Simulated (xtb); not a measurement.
# CHCuO2 (SMILES [O+]#[C-]->[Cu][OH]): GFN2-xTB

Aim: the vertical singlet–triplet gap of CHCuO2 at GFN2-xTB, from 2 runs. 

The calculation is run with xtb 6.7.1.

14 further runs of the same task are left out: 14 set aside as unsound or not needed.

### Step 1. The structure to begin with

The species is CHCuO2 (5 atoms), meant as a singlet with charge 0. SMILES: `[O+]#[C-]->[Cu][OH]`. Geometry: a GFN2-xTB relaxation, a rough one for these elements and not checked as a minimum. This is one conformer, not always the lowest.

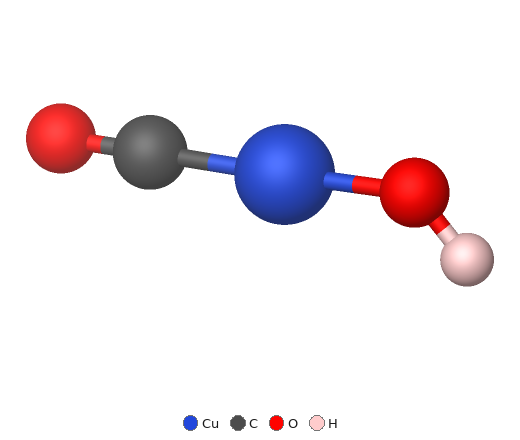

Viewed from a chosen angle; copper blue, carbon dark grey, oxygen red, hydrogen pink.

### Step 2. Energy and gradient at GFN2-xTB

Input file struc.xyz:

```xyz
5

Cu    -0.045400     0.118670    -0.132730
C     -0.077880     0.172830     1.585220
O     -0.094900     0.201750     2.723910
O     -0.027250     0.104150    -1.796220
H      0.245440    -0.597400    -2.380170
```

The run is started by

```sh
$ xtb struc.xyz --grad --json -c 0 -u 0 -P 1 > out.txt 2> xtb.err
```

What it wrote:

```text
* xtb version 6.7.1
[...]
          :  # basis functions                  23          :
[...]
          :  # electrons                        28          :
[...]
          :  Hamiltonian                  GFN2-xTB          :
[...]
          :  net charge                          0          :
          :  unpaired electrons                  0          :
[...]
   *** convergence criteria satisfied after 15 iterations ***
[...]
         ::                     SUMMARY                     ::
         :::::::::::::::::::::::::::::::::::::::::::::::::::::
         :: total energy             -14.637500745822 Eh    ::
         :: gradient norm              0.000194460400 Eh/a0 ::
         :: HOMO-LUMO gap              2.365335705289 eV    ::
         ::.................................................::
         :: SCC energy               -14.742388956635 Eh    ::
         :: -> isotropic ES            0.052799893249 Eh    ::
         :: -> anisotropic ES          0.000980855193 Eh    ::
         :: -> anisotropic XC         -0.005365364076 Eh    ::
         :: -> dispersion             -0.001865957112 Eh    ::
         :: repulsion energy           0.104888210813 Eh    ::
         :: add. restraining           0.000000000000 Eh    ::
         :: total charge              -0.000000000000 e     ::
         :::::::::::::::::::::::::::::::::::::::::::::::::::::
[...]
        14        2.0000           -0.3974459             -10.8151 (HOMO)
        15                         -0.3105214              -8.4497 (LUMO)
[...]
     #   Z          covCN         q      C6AA      α(0)
     1  29 Cu       1.654     0.154   146.890    27.597
     2   6 C        1.742     0.167    27.251     8.444
     3   8 O        0.856    -0.066    16.023     5.367
     4   8 O        1.573    -0.538    23.777     6.580
     5   1 H        0.806     0.282     0.776     1.384
[...]
     #   Z sym  total        # sym  WBO       # sym  WBO       # sym  WBO
 ---------------------------------------------------------------------------
     1  29 Cu   2.634 --     2 C    1.286     4 O    1.092     3 O    0.238
     2   6 C    3.679 --     3 O    2.312     1 Cu   1.286
     3   8 O    2.590 --     2 C    2.312     1 Cu   0.238
     4   8 O    2.107 --     1 Cu   1.092     5 H    0.899
     5   1 H    0.920 --     4 O    0.899
 ---------------------------------------------------------------------------
[...]
molecular dipole:
                 x           y           z       tot (Debye)
 q only:        0.133      -0.361       0.679
   full:        0.151      -0.402       0.259       1.275
molecular quadrupole (traceless):
[...]
          | TOTAL ENERGY              -14.637500745822 Eh   |
          | GRADIENT NORM               0.000194460400 Eh/α |
          | HOMO-LUMO GAP               2.365335705289 eV   |
           -------------------------------------------------
[...]
```

Standard error:

```text
normal termination of xtb
```

Run time: 0.026 s. Hardware: 1 thread of Intel Xeon 6975P-C (Granite Rapids), shared host.

### Step 3. The triplet at the same level

Input file in.coord:

```
$coord angs
    -0.0454000     0.1186700    -0.1327300  Cu
    -0.0778800     0.1728300     1.5852200  C
    -0.0949000     0.2017500     2.7239100  O
    -0.0272500     0.1041500    -1.7962200  O
     0.2454400    -0.5974000    -2.3801700  H
$end
```

The run is started by

```sh
$ xtb in.coord -u 2 --grad > out.txt 2> xtb.err
```

What it wrote:

```text
* xtb version 6.7.1
[...]
          :  # basis functions                  23          :
[...]
          :  # electrons                        28          :
[...]
          :  Hamiltonian                  GFN2-xTB          :
[...]
          :  net charge                          0          :
          :  unpaired electrons                  2          :
[...]
   *** convergence criteria satisfied after 22 iterations ***
[...]
         ::                     SUMMARY                     ::
         :::::::::::::::::::::::::::::::::::::::::::::::::::::
         :: total energy             -14.510890255327 Eh    ::
         :: gradient norm              0.153604951119 Eh/a0 ::
         :: HOMO-LUMO gap              0.047062834489 eV    ::
         ::.................................................::
         :: SCC energy               -14.615778466140 Eh    ::
         :: -> isotropic ES            0.054236844465 Eh    ::
         :: -> anisotropic ES          0.003280663357 Eh    ::
         :: -> anisotropic XC         -0.028611102664 Eh    ::
         :: -> dispersion             -0.001892901068 Eh    ::
         :: repulsion energy           0.104888210813 Eh    ::
         :: add. restraining           0.000000000000 Eh    ::
         :: total charge              -0.000000000000 e     ::
         :::::::::::::::::::::::::::::::::::::::::::::::::::::
[...]
        15        0.7130           -0.2646782              -7.2023 (HOMO)
        16        0.2870           -0.2629487              -7.1552 (LUMO)
[...]
     #   Z          covCN         q      C6AA      α(0)
     1  29 Cu       1.654     0.269   145.041    27.423
     2   6 C        1.742     0.071    29.509     8.787
     3   8 O        0.856    -0.174    17.643     5.632
     4   8 O        1.573    -0.477    22.447     6.393
     5   1 H        0.806     0.310     0.690     1.305
[...]
     #   Z sym  total        # sym  WBO       # sym  WBO       # sym  WBO
 ---------------------------------------------------------------------------
     1  29 Cu   2.521 --     4 O    1.233     2 C    1.165     3 O    0.103
     2   6 C    3.280 --     3 O    2.080     1 Cu   1.165
     3   8 O    2.196 --     2 C    2.080     1 Cu   0.103
     4   8 O    2.157 --     1 Cu   1.233     5 H    0.878
     5   1 H    0.901 --     4 O    0.878
 ---------------------------------------------------------------------------
[...]
molecular dipole:
                 x           y           z       tot (Debye)
 q only:        0.166      -0.427      -0.528
   full:        0.246      -0.625      -1.108       3.292
molecular quadrupole (traceless):
[...]
          | TOTAL ENERGY              -14.510890255327 Eh   |
          | GRADIENT NORM               0.153604951119 Eh/α |
          | HOMO-LUMO GAP               0.047062834489 eV   |
           -------------------------------------------------
[...]
```

Standard error:

```text
normal termination of xtb
```

Wall time 0.029 s (1 thread of Intel Xeon 6975P-C (Granite Rapids), shared host).

### Step 4. Results

At GFN2-xTB:

| quantity | value |
| --- | --- |
| singlet: total energy | -14.63750 Eh |
| singlet: dipole moment | 1.27 D |
| singlet: HOMO energy | -10.82 eV |
| singlet: LUMO energy | -8.45 eV |
| singlet: HOMO–LUMO gap | 2.37 eV |
| singlet: dispersion energy | -4.90 kJ/mol |
| singlet: largest force on an atom | 0.006 eV/Å |
| singlet: mean polarisability (D4 model) | 49.4 bohr³ |
| triplet: total energy | -14.51089 Eh |
| triplet: dipole moment | 3.29 D |
| triplet: HOMO energy (partly filled) | -7.20 eV |
| triplet: LUMO energy | -7.16 eV |
| triplet: dispersion energy | -4.97 kJ/mol |
| triplet: largest force on an atom | 6.436 eV/Å |
| triplet: mean polarisability (D4 model) | 49.5 bohr³ |
| vertical energy of the triplet above the singlet | 3.445 eV |

**Reading.** The method runs without spin polarisation, so open shells lack the exchange term that lowers high spin: such gaps come out too high and can have the wrong sign. At this shape the triplet lies 3.45 eV (79 kcal/mol) above the singlet.
